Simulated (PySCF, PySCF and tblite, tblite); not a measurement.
# C6H8O2: a path driven as rotation about a bond, and NMR exchange

Aim: the barrier and rate of rotation about a bond in C6H8O2 (`C=C/C(O)=C\C(C)=O`), and what it does to NMR lines.

Programs: PySCF 2.14.0 with density-fitted response routines of our own, and tblite 0.8.0. All values are computed, except where a source is named. Atoms count from 0 throughout.

### Step 1. The molecule as given

16 atoms, charge 0, multiplicity 1; geometry from: force field or distance geometry start.

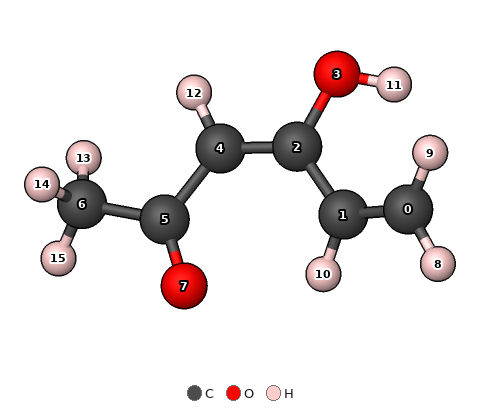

The starting geometry (carbon dark grey, oxygen red, hydrogen pink), atoms numbered.

### Step 2. GFN2-xTB relaxation, start minimum

What the job is given:

```
{"job": {"xc": "GFN2-xTB", "basis": "xTB", "kind": "relax"}, "charge": 0, "multiplicity": 1}
C      2.949800    -0.353000    -0.346000
C      1.639300    -0.040200    -0.504300
C      0.756000     0.393500     0.558100
O      1.341900     1.039600     1.626300
C     -0.590900     0.305600     0.564900
C     -1.472500    -0.308600    -0.482700
C     -2.949000    -0.260800    -0.214000
O     -1.022600    -0.845600    -1.485800
H      3.522800    -0.694900    -1.199300
H      3.448700    -0.322200     0.614700
H      1.212600    -0.168000    -1.490200
H      2.234400     1.297200     1.369200
H     -1.126000     0.710800     1.425300
H     -3.214800     0.638300     0.341900
H     -3.245800    -1.141400     0.360200
H     -3.491700    -0.241200    -1.149500
```

Launch:

```
> OMP_NUM_THREADS=1 python ens_run.py task.json out
```

This one command runs the whole study; its stages follow in the order run.

The program printed:

```text
step      E/eV     max force
  0    -680.07617    1.513
  1    -680.12787    1.097
  2    -680.14978    0.389
  3    -680.15930    0.379
  4    -680.17035    0.293
  5    -680.17546    0.212
  6    -680.18076    0.170
  7    -680.18634    0.208
  8    -680.19109    0.192
  9    -680.19484    0.163
 10    -680.19836    0.152
 11    -680.20132    0.149
 12    -680.20321    0.097
 13    -680.20423    0.070
 14    -680.20501    0.072
 15    -680.20585    0.075
 16    -680.20672    0.079
 17    -680.20746    0.063
 18    -680.20800    0.055
 19    -680.20843    0.053
 20    -680.20885    0.047
 21    -680.20934    0.056
 22    -680.20993    0.063
 23    -680.21056    0.075
 24    -680.21111    0.074
 25    -680.21154    0.055
 26    -680.21200    0.070
 27    -680.21260    0.082
 28    -680.21343    0.092
 29    -680.21441    0.104
 30    -680.21532    0.089
 31    -680.21598    0.073
 32    -680.21647    0.072
 33    -680.21701    0.072
 34    -680.21754    0.055
 35    -680.21794    0.045
 36    -680.21820    0.047
 37    -680.21845    0.047
 38    -680.21887    0.057
 39    -680.21955    0.076
 40    -680.22041    0.081
 41    -680.22132    0.069
 42    -680.22213    0.061
 43    -680.22285    0.062
 44    -680.22365    0.065
 45    -680.22443    0.142
 46    -680.22504    0.085
 47    -680.22597    0.064
 48    -680.22690    0.067
 49    -680.22752    0.064
 50    -680.22850    0.055
 51    -680.22933    0.082
 52    -680.23011    0.086
 53    -680.23098    0.084
 54    -680.23176    0.075
 55    -680.23231    0.050
 56    -680.23252    0.067
 57    -680.23278    0.038
 58    -680.23291    0.023
 59    -680.23302    0.019
 60    -680.23308    0.022
 61    -680.23315    0.023
 62    -680.23321    0.020
 63    -680.23328    0.020
 64    -680.23335    0.020
 65    -680.23342    0.017
 66    -680.23346    0.013
 67    -680.23349    0.018
 68    -680.23351    0.013
 69    -680.23354    0.012
 70    -680.23357    0.013
 71    -680.23361    0.013
 72    -680.23364    0.016
 73    -680.23368    0.018
 74    -680.23371    0.016
 75    -680.23374    0.012
 76    -680.23376    0.010
 77    -680.23378    0.010
 78    -680.23380    0.009
 79    -680.23382    0.010
 80    -680.23383    0.009
 81    -680.23385    0.009
 82    -680.23387    0.012
 83    -680.23389    0.015
 84    -680.23391    0.016
 85    -680.23394    0.011
 86    -680.23396    0.012
 87    -680.23400    0.014
 88    -680.23403    0.012
 89    -680.23405    0.010
 90    -680.23407    0.010
 91    -680.23409    0.014
 92    -680.23412    0.020
 93    -680.23416    0.018
 94    -680.23419    0.011
 95    -680.23422    0.012
 96    -680.23424    0.014
 97    -680.23427    0.014
 98    -680.23429    0.011
 99    -680.23430    0.010
100    -680.23431    0.009
101    -680.23433    0.009
102    -680.23434    0.010
103    -680.23436    0.011
104    -680.23438    0.011
105    -680.23441    0.012
106    -680.23443    0.014
107    -680.23445    0.010
108    -680.23446    0.005
109    -680.23446    0.006
110    -680.23447    0.007
111    -680.23448    0.007
112    -680.23448    0.007
113    -680.23448    0.006
114    -680.23449    0.006
115    -680.23449    0.006
116    -680.23450    0.006
117    -680.23450    0.003
```

Gain 0.158 eV; displacement 0.30 Å root mean square.

### Step 3. Relaxed scan, rotation

What the job is given:

```
{"job": {"xc": "GFN2-xTB", "basis": "xTB", "coordinate": [["t", [0, 1, 2, 3], 0.25], ["t", [0, 1, 2, 4], 0.25], ["t", [10, 1, 2, 3], 0.25], ["t", [10, 1, 2, 4], 0.25]], "kind": "drive"}, "charge": 0, "multiplicity": 1}
C      2.934420    -0.180785    -0.433215
C      1.605268    -0.137942    -0.473184
C      0.741652     0.322256     0.603859
O      1.294407     0.863636     1.711962
C     -0.612438     0.243956     0.563366
C     -1.431463    -0.288974    -0.514744
C     -2.916691    -0.183407    -0.245477
O     -1.007906    -0.776666    -1.545999
H      3.498462    -0.538684    -1.276230
H      3.530098     0.115491     0.419641
H      1.073748    -0.473549    -1.350692
H      2.255917     0.885144     1.624614
H     -1.141306     0.623405     1.425750
H     -3.191079     0.859289    -0.099721
H     -3.165327    -0.730981     0.661159
H     -3.475362    -0.593243    -1.082499
```

The program printed:

```text
point  coordinate     E/eV
  0    -69.700     -680.22762
  1    -54.900     -680.20304
  2    -40.000     -680.16071
  3    -24.900     -680.11389
  4     -9.900     -680.07156
  5      5.300     -680.04025
  6     20.500     -680.03732
  7     35.600     -680.05282
  8     50.400     -680.06320
  9     65.400     -680.05668
 10     80.400     -680.05602
 11     95.400     -680.05702
```

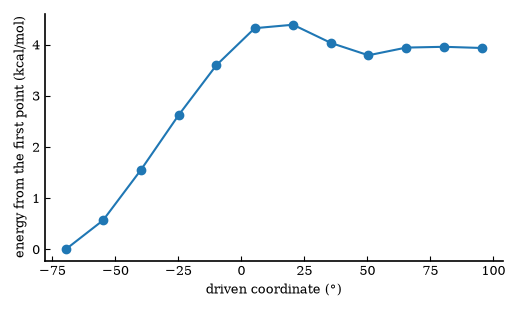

Energy along the scan.

### Step 4. Nudged elastic band, leg 1

Changed since step 3:

```diff
@@ -1,2 +1,2 @@
-{"job": {"xc": "GFN2-xTB", "basis": "xTB", "coordinate": [["t", [0, 1, 2, 3], 0.25], ["t", [0, 1, 2, 4], 0.25], ["t", [10, 1, 2, 3], 0.25], ["t", [10, 1, 2, 4], 0.25]], "kind": "drive"}, "charge": 0, "multiplicity": 1}
+{"job": {"xc": "GFN2-xTB", "basis": "xTB", "kind": "neb"}, "charge": 0, "multiplicity": 1}
 C      2.934420    -0.180785    -0.433215
```

The program printed:

```text
image   E - E0 / eV
  0       0.0000
  1       0.0196
  2       0.0702
  3       0.1408
  4       0.1932
  5       0.1896
  6       0.1693
```

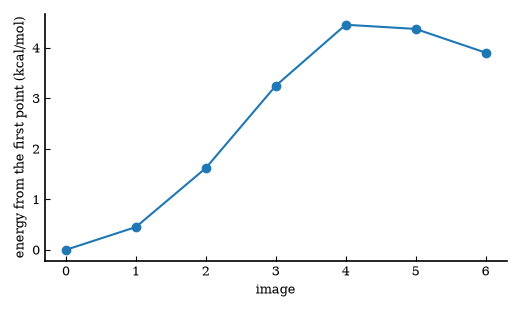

Energy along the band.

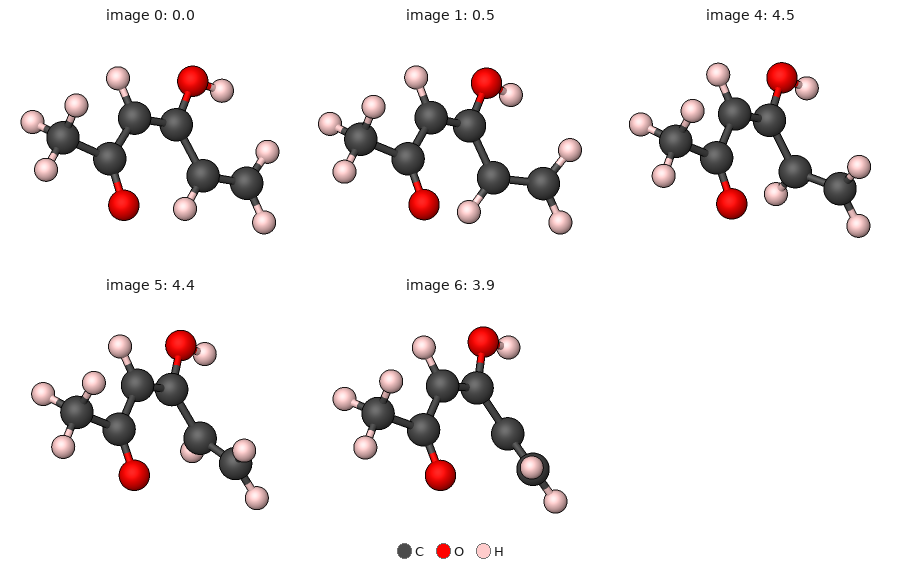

Images along the band, with energies in kcal/mol.

### Step 5. Saddle search, leg 1

What the job is given:

```
{"job": {"xc": "GFN2-xTB", "basis": "xTB", "kind": "saddle"}, "charge": 0, "multiplicity": 1}
C      2.338387    -0.787509    -0.520292
C      1.691461     0.362810    -0.477072
C      0.767782     0.737654     0.612798
O      1.296386     1.464429     1.627253
C     -0.537345     0.414626     0.641630
C     -1.209934    -0.299505    -0.435835
C     -2.692150    -0.496360    -0.205479
O     -0.656133    -0.691318    -1.444105
H      3.027177    -1.017914    -1.313856
H      2.177280    -1.554168     0.218655
H      1.849292     1.123611    -1.231173
H      2.234440     1.631653     1.469557
H     -1.128033     0.729148     1.488011
H     -3.175013     0.472090    -0.092157
H     -2.850674    -1.064654     0.708412
H     -3.132924    -1.024593    -1.046348
```

The program printed:

```text
step      E/eV     max force
  0    -680.04130   0.0501
  1    -680.04081   0.0671
  2    -680.03848   0.1745
  3    -680.04073   0.0356
  4    -680.04020   0.0487
  5    -680.03960   0.0653
  6    -680.03949   0.0404
  7    -680.03957   0.0057
  8    -680.03956   0.0024
lowest wavenumbers (cm-1): -93.8 50.8 119.2 145.5 156.4 246.2
```

Point group C1; 1 imaginary mode, 94i cm⁻¹, carried by C0, H10, H9, C1. Steps downhill from it reached both ends.

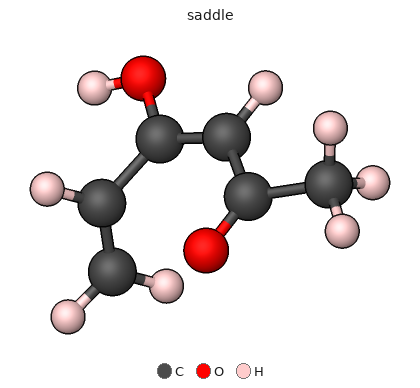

The saddle point.

### Step 6. Nudged elastic band, leg 2

What the job is given:

```
{"job": {"xc": "GFN2-xTB", "basis": "xTB", "kind": "neb"}, "charge": 0, "multiplicity": 1}
C      2.124173    -0.817725    -0.750993
C      1.878503     0.407325    -0.310187
C      0.806281     0.789055     0.606469
O      1.145800     1.707623     1.549152
C     -0.478459     0.367787     0.608091
C     -1.153365    -0.477800    -0.366724
C     -2.652165    -0.539182    -0.152187
O     -0.621433    -1.075711    -1.280227
H      2.952367    -1.014708    -1.410242
H      1.508116    -1.654707    -0.480303
H      2.541776     1.224768    -0.580685
H      2.077349     1.949187     1.465354
H     -1.106998     0.795693     1.376769
H     -3.077199     0.459820    -0.220458
H     -2.864120    -0.933181     0.839448
H     -3.107293    -1.178797    -0.903461
```

The program printed:

```text
image   E - E0 / eV
  0       0.0000
  1       0.0060
  2       0.0081
  3       0.0142
  4       0.0087
  5       0.0096
  6       0.0043
```

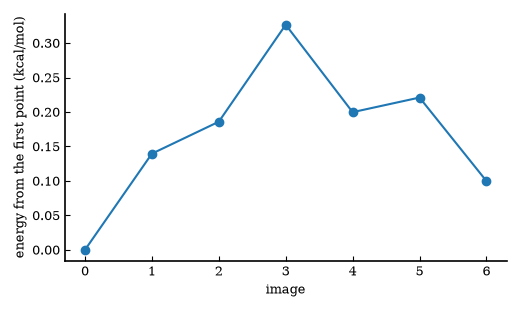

Energy along the band.

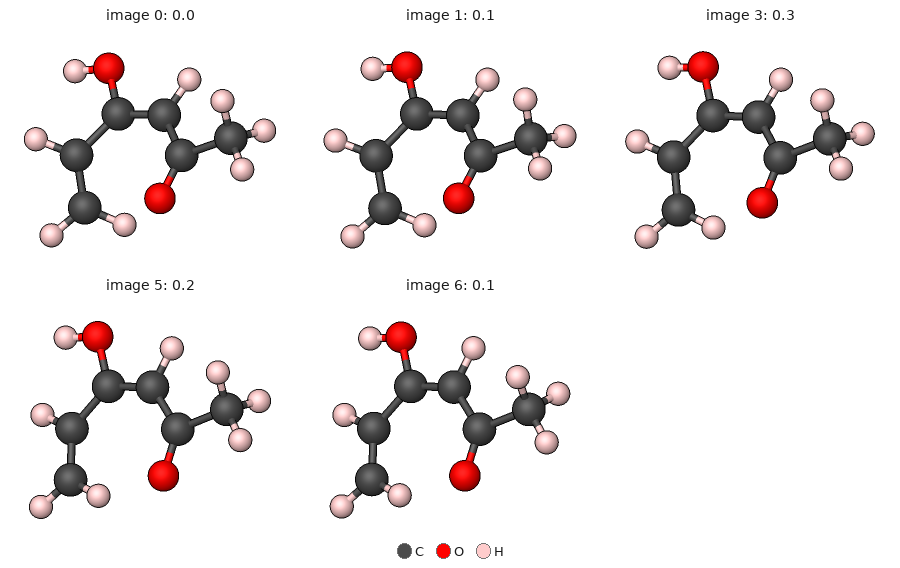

Images along the band, with energies in kcal/mol.

### Step 7. Saddle search, leg 2

What the job is given:

```
{"job": {"xc": "GFN2-xTB", "basis": "xTB", "kind": "saddle"}, "charge": 0, "multiplicity": 1}
C      2.126058    -0.788721    -0.859782
C      1.986939     0.343378    -0.178151
C      0.819250     0.805960     0.556587
O      1.061616     1.820835     1.430006
C     -0.473671     0.389345     0.527356
C     -1.176199    -0.533130    -0.346511
C     -2.668312    -0.568590    -0.083990
O     -0.684656    -1.221900    -1.220502
H      3.064296    -1.032522    -1.329274
H      1.315080    -1.481752    -0.983825
H      2.844614     1.007381    -0.088084
H      1.983949     2.103726     1.375179
H     -1.109332     0.903201     1.236803
H     -3.085124     0.435545    -0.081553
H     -2.845752    -1.015470     0.892704
H     -3.158755    -1.167284    -0.846964
```

The program printed:

```text
step      E/eV     max force
  0    -680.05106   0.0444
  1    -680.05693   0.1396
  2    -680.05449   0.0346
  3    -680.05781   0.0331
  4    -680.05840   0.1739
  5    -680.05832   0.0352
  6    -680.05897   0.0197
  7    -680.05969   0.0364
  8    -680.06006   0.0577
  9    -680.06018   0.0580
 10    -680.06017   0.1219
 11    -680.06028   0.0145
 12    -680.06027   0.0099
 13    -680.06026   0.0185
 14    -680.06027   0.0028
lowest wavenumbers (cm-1): -40.3 42.9 129.0 166.6 204.2 266.8
```

Point group C1; 1 imaginary mode, 40i cm⁻¹, carried by C1, H10, H9, C0. Steps downhill from it reached both ends.

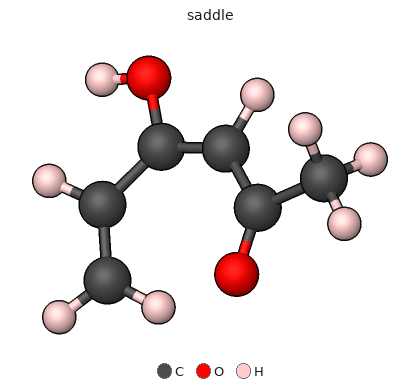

The saddle point.

### Step 8. Shieldings, start: CAM-B3LYP/pcSseg-1

What the job is given:

```
{"job": {"kind": "nmr", "xc": "CAM-B3LYP", "basis": "pcSseg-1", "pop": false}, "charge": 0, "multiplicity": 1}
C      2.934420    -0.180785    -0.433215
C      1.605268    -0.137942    -0.473184
C      0.741652     0.322256     0.603859
O      1.294407     0.863636     1.711962
C     -0.612438     0.243956     0.563366
C     -1.431463    -0.288974    -0.514744
C     -2.916691    -0.183407    -0.245477
O     -1.007906    -0.776666    -1.545999
H      3.498462    -0.538684    -1.276230
H      3.530098     0.115491     0.419641
H      1.073748    -0.473549    -1.350692
H      2.255917     0.885144     1.624614
H     -1.141306     0.623405     1.425750
H     -3.191079     0.859289    -0.099721
H     -3.165327    -0.730981     0.661159
H     -3.475362    -0.593243    -1.082499
```

The program printed:

```text
coarse grid: 13648 points
cycle   1  E = -383.3585723117  dE =  1.480e+00  |g| = 1.005e+00  |ddm| = 3.679e+00
cycle   2  E = -383.1060020602  dE =  2.526e-01  |g| = 1.577e+00  |ddm| = 2.555e+00
cycle   3  E = -383.5520411731  dE = -4.460e-01  |g| = 1.774e-01  |ddm| = 1.814e+00
cycle   4  E = -383.5574816811  dE = -5.441e-03  |g| = 7.725e-02  |ddm| = 1.845e-01
cycle   5  E = -383.5585620635  dE = -1.080e-03  |g| = 1.786e-02  |ddm| = 7.137e-02
cycle   6  E = -383.5586368608  dE = -7.480e-05  |g| = 5.430e-03  |ddm| = 1.928e-02
cycle   7  E = -383.5586452741  dE = -8.413e-06  |g| = 1.953e-03  |ddm| = 9.011e-03
final grid: 132640 points
cycle   8  E = -383.6455634397  dE = -3.237e-05  |g| = 5.326e-03  |ddm| = 2.092e-02
cycle   9  E = -383.6455591775  dE =  4.262e-06  |g| = 7.322e-03  |ddm| = 9.230e-03
cycle  10  E = -383.6455696470  dE = -1.047e-05  |g| = 1.030e-03  |ddm| = 5.947e-03
cycle  11  E = -383.6455698441  dE = -1.971e-07  |g| = 2.061e-04  |ddm| = 8.406e-04
cycle  12  E = -383.6455698526  dE = -8.519e-09  |g| = 1.331e-04  |ddm| = 3.831e-04
cycle  13  E = -383.6455698566  dE = -4.060e-09  |g| = 2.526e-05  |ddm| = 1.172e-04
cycle  14  E = -383.6455698569  dE = -2.639e-10  |g| = 9.839e-06  |ddm| = 6.662e-05
converged SCF energy = -383.6455698569

GIAO shielding tensors (ppm)
atom      isotropic    diamagn.    paramagn.     s11        s22        s33       span
  0 C       61.791     254.567    -192.775    -56.875     64.372    177.876    234.751
  1 C       42.158     257.822    -215.664    -83.277     43.688    166.063    249.339
  2 C       12.193     252.845    -240.652    -89.824     14.284    112.120    201.943
  3 O      216.346     389.229    -172.883    129.066    231.552    288.419    159.353
  4 C       75.920     260.622    -184.702     -8.914     97.646    139.027    147.942
  5 C      -20.871     245.528    -266.399   -107.294    -57.292    101.973    209.268
  6 C      148.955     251.158    -102.203    123.028    134.532    189.307     66.279
  7 O     -287.636     406.128    -693.764   -859.784   -357.330    354.206   1213.990
  8 H       26.005      29.330      -3.325     24.165     24.598     29.251      5.086
  9 H       26.323      32.090      -5.767     23.183     25.224     30.563      7.380
 10 H       22.897      33.532     -10.634     17.576     21.777     29.339     11.764
 11 H       26.425      33.522      -7.097     17.678     26.488     35.109     17.431
 12 H       25.940      34.664      -8.725     22.445     23.446     31.928      9.484
 13 H       29.372      29.255       0.117     26.424     29.222     32.471      6.047
 14 H       29.405      29.216       0.189     26.443     29.211     32.561      6.118
 15 H       29.880      28.144       1.737     26.633     28.366     34.642      8.009
```

It took 28 s on 1 thread of Arm Neoverse V1, shared host; peak memory 0.88 GiB.

Key values: HOMO -8.14 eV, LUMO -0.86 eV; dipole 2.65 D.

### Step 9. Shieldings, saddle of leg 1: CAM-B3LYP/pcSseg-1

What the job is given:

```
{"job": {"kind": "nmr", "xc": "CAM-B3LYP", "basis": "pcSseg-1", "pop": false}, "charge": 0, "multiplicity": 1}
C      2.226670    -0.839947    -0.544302
C      1.738188     0.382632    -0.441526
C      0.778055     0.792965     0.600683
O      1.281922     1.538508     1.615260
C     -0.529573     0.478265     0.604198
C     -1.196783    -0.246970    -0.470987
C     -2.647425    -0.564353    -0.179116
O     -0.667532    -0.559710    -1.518039
H      2.947997    -1.099157    -1.299376
H      1.901651    -1.632875     0.107884
H      2.069432     1.177109    -1.099609
H      2.231398     1.669517     1.496627
H     -1.131818     0.812032     1.435590
H     -3.203917     0.361716    -0.050253
H     -2.721829    -1.137086     0.742719
H     -3.076436    -1.132644    -0.999754
```

The program printed:

```text
coarse grid: 13648 points
cycle   1  E = -383.3407632913  dE =  1.469e+00  |g| = 1.021e+00  |ddm| = 3.635e+00
cycle   2  E = -383.0745245670  dE =  2.662e-01  |g| = 1.609e+00  |ddm| = 2.611e+00
cycle   3  E = -383.5420270302  dE = -4.675e-01  |g| = 1.767e-01  |ddm| = 1.860e+00
cycle   4  E = -383.5474385634  dE = -5.412e-03  |g| = 7.774e-02  |ddm| = 1.758e-01
cycle   5  E = -383.5485016897  dE = -1.063e-03  |g| = 2.017e-02  |ddm| = 7.020e-02
cycle   6  E = -383.5485932537  dE = -9.156e-05  |g| = 5.959e-03  |ddm| = 2.064e-02
cycle   7  E = -383.5486029089  dE = -9.655e-06  |g| = 2.100e-03  |ddm| = 9.414e-03
final grid: 132640 points
cycle   8  E = -383.6353934636  dE = -3.222e-05  |g| = 5.359e-03  |ddm| = 1.840e-02
cycle   9  E = -383.6353891382  dE =  4.325e-06  |g| = 7.441e-03  |ddm| = 8.753e-03
cycle  10  E = -383.6353996263  dE = -1.049e-05  |g| = 9.864e-04  |ddm| = 5.983e-03
cycle  11  E = -383.6353998123  dE = -1.860e-07  |g| = 2.143e-04  |ddm| = 8.366e-04
cycle  12  E = -383.6353998225  dE = -1.026e-08  |g| = 1.277e-04  |ddm| = 3.664e-04
cycle  13  E = -383.6353998264  dE = -3.831e-09  |g| = 2.489e-05  |ddm| = 1.107e-04
cycle  14  E = -383.6353998267  dE = -3.026e-10  |g| = 9.947e-06  |ddm| = 6.367e-05
converged SCF energy = -383.6353998267

GIAO shielding tensors (ppm)
atom      isotropic    diamagn.    paramagn.     s11        s22        s33       span
  0 C       48.244     254.132    -205.887    -72.650     52.743    164.640    237.290
  1 C       43.010     258.135    -215.125    -81.221     62.201    148.050    229.271
  2 C        4.504     255.175    -250.671   -102.991     10.435    106.068    209.059
  3 O      172.967     386.891    -213.924     85.455    204.952    228.492    143.037
  4 C       76.514     261.227    -184.713     -8.166    101.853    135.855    144.021
  5 C      -18.864     245.735    -264.599   -108.197    -51.938    103.542    211.739
  6 C      149.976     252.209    -102.233    125.008    135.567    189.353     64.345
  7 O     -300.916     407.838    -708.753   -889.248   -373.208    359.709   1248.957
  8 H       25.921      29.163      -3.242     22.865     26.020     28.877      6.012
  9 H       26.052      32.732      -6.680     21.824     26.190     30.142      8.318
 10 H       25.251      30.957      -5.706     23.915     24.866     26.971      3.057
 11 H       27.736      31.084      -3.348     22.015     26.561     34.633     12.618
 12 H       25.969      34.499      -8.530     22.510     24.184     31.211      8.701
 13 H       29.507      29.411       0.097     26.603     29.100     32.819      6.216
 14 H       29.523      30.278      -0.755     26.681     29.362     32.524      5.842
 15 H       29.977      29.078       0.899     26.788     28.412     34.731      7.942
```

Run time: 28 s. Hardware: 1 thread of Arm Neoverse V1, shared host; peak memory 0.9 GiB.

Key values: HOMO -8.17 eV, LUMO 0.00 eV; dipole 2.45 D.

(Continued in part 2 of 3.)
